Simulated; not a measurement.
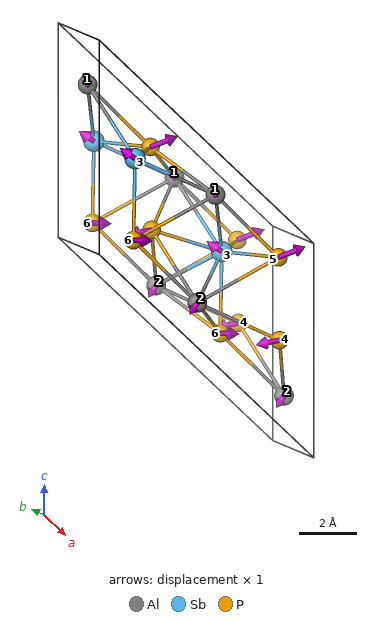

A relaxation of solid Al2SbP3 (built on the Ca2ZnGa3-8 type type). The starting structure is drawn; purple arrows show the displacements (the part carried along by the change of the cell is left out), at their true length.

The picture is a ball-and-stick view of the conventional cell (2 times the calculation's cell), seen slightly off an axis. Lengths and directions refer to the drawn axes.

The calculation used an electronic-structure code, DFT, PBEsol, plane waves, PAW. Settings: plane-wave cutoff 420 eV; k-point mesh 6 × 6 × 4; occupations fermi dirac; smearing width 0.03 eV; no spin polarisation; cell and atoms relaxed; force threshold 0.01 eV/Å; at most 120 steps.

What happened in the run?

After 22 accepted moves (25 points after the start) the energy has fallen by 649 meV per atom. The largest force component goes from 0.51 to 0.0012 eV/Å. The pressure goes from −9.17 to 0.02 GPa. The line search rejected the trial step at point 7 of the run, counted from 0. At 2 points the geometry stayed and the basis and grid were re-selected for the new cell (energy shift of 0.4 meV per atom at most each time). The atom that moves furthest relative to the cell is P5 (1.09 Å along [2 0 3]). By element the largest moves are P 1.09 Å, Sb 0.70 Å, Al 0.52 Å. The drawn cell changes as follows: a 11.124 → 9.362 Å (−15.8 %), b 4.701 → 4.790 Å (+1.9 %), c 7.717 → 6.018 Å (−22.0 %), β 133.6° → 125.1°; the volume changes by −24.4 %. Near-neighbour distances that change, for instance: Sb3–P5 4.715 → 2.990 Å, Al2–P5 3.397 → 4.747 Å, Sb3–P5 (another image) 2.712 → 3.763 Å, Al2–P4 3.423 → 2.411 Å. Bond angles that change, for instance: P4–Sb3–P6 107.7° → 114.3°. The space group stays Cm (No. 8).

Timing: a run of the PBEsol relaxation behind this (6 atoms in its input) took 51 s of wall time on 2 threads of AMD EPYC 9R45 (Zen 5), with a peak memory of 0.57 GiB. The command was `dft run input.yaml --threads 2 --pin off --max-ram 2211MiB --backend cpu --events-out ev --progress --plain --runs-dir out`. The host was shared with other jobs. The program was a development build.
